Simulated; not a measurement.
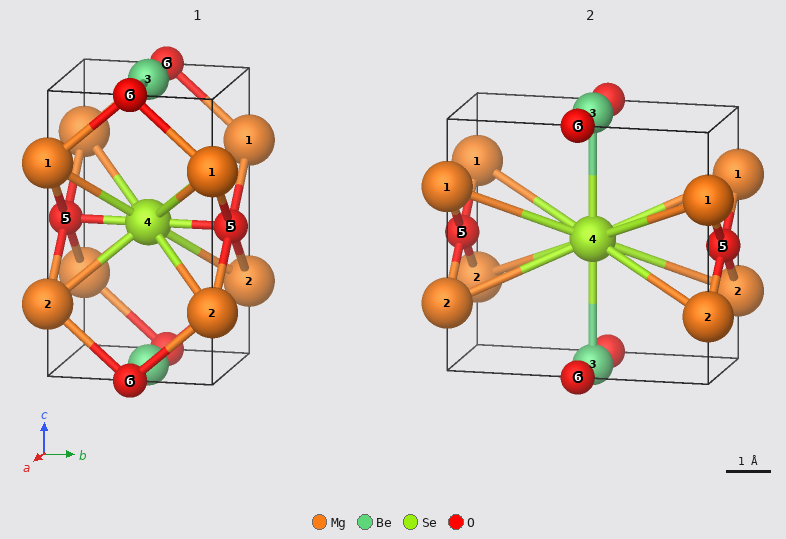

Two geometries of crystalline Mg$_{2}$BeSeO$_{2}$ (a generated structure, set up in Pmmm), drawn at one scale. One is the start of a relaxation, the other its converged end. A ball-and-stick model of the cell of the calculation, seen slightly off an axis.

Method: DFT PBE, scalar-relativistic, plane waves, PAW. Set-up: plane-wave cutoff 420 eV; k-point mesh 10 × 10 × 6; occupations gaussian; smearing width 0.1 eV; no spin polarisation; cell and atoms relaxed; force threshold 0.01 eV/Å; at most 80 steps.

Question: Which one is relaxed?

Answer: Structure 2 is the relaxed one. The largest moves relative to the cell, 0.092 Å, are those of Mg1 and Mg2. Mg2 goes along +c. Se and O and Be stay in place. Cell: a 3.496 → 2.869 Å (−17.9 %), b 3.878 → 6.142 Å (+58.4 %), c 6.674 → 5.883 Å (−11.9 %). Volume +14.6 %. Among the contacts that change: Se4–O5 1.939 → 3.071 Å, Mg1–O6 2.571 → 3.454 Å, Se4–Se4 3.496 → 2.869 Å, Mg1–Mg2 3.298 → 2.723 Å. The space group stays Pmmm (No. 47). Over 24 accepted moves (30 points after the start) the energy falls by 503 meV per atom. The largest force component goes from 0.33 to 0.0021 eV/Å. The pressure goes from −3.00 to 0.02 GPa. The line search rejected the trial step at point 20 of the run, counted from 0. At 5 points the geometry stayed and the basis and grid were re-selected for the new cell (energy shift of 51.7 meV per atom at most each time). The run took 15 min on 1 thread of AMD EPYC 7R43 64-Core Processor (Zen 3), on a shared host, peak memory 0.66 GiB.
